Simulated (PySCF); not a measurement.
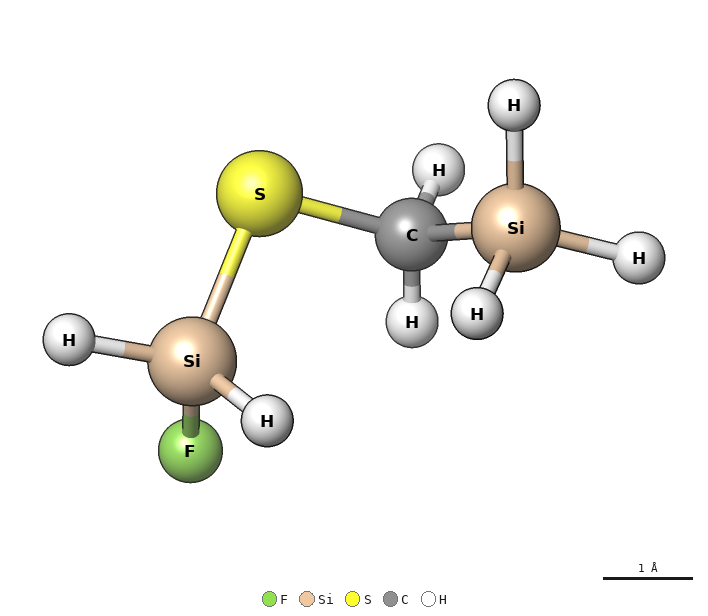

Simulated data, not a measurement (program: PySCF).

Describe the molecule.

Formula CH₇FSSi₂. Its SMILES string is `F[SiH2]SC[SiH3]`. It has no ring. Among its groups: Si–H bond. This geometry has C1 symmetry. Coordination: 2 Si tetrahedral; 1 S bent; 1 C tetrahedral.

Run time: the PBE0-D3(BJ)/def2-SVP geometry optimisation behind this (12 atoms in its input) took 47 s (wall time) on one thread of Arm Neoverse V1, with a peak memory of 0.51 GiB. The host was shared with other jobs, which can slow a run.
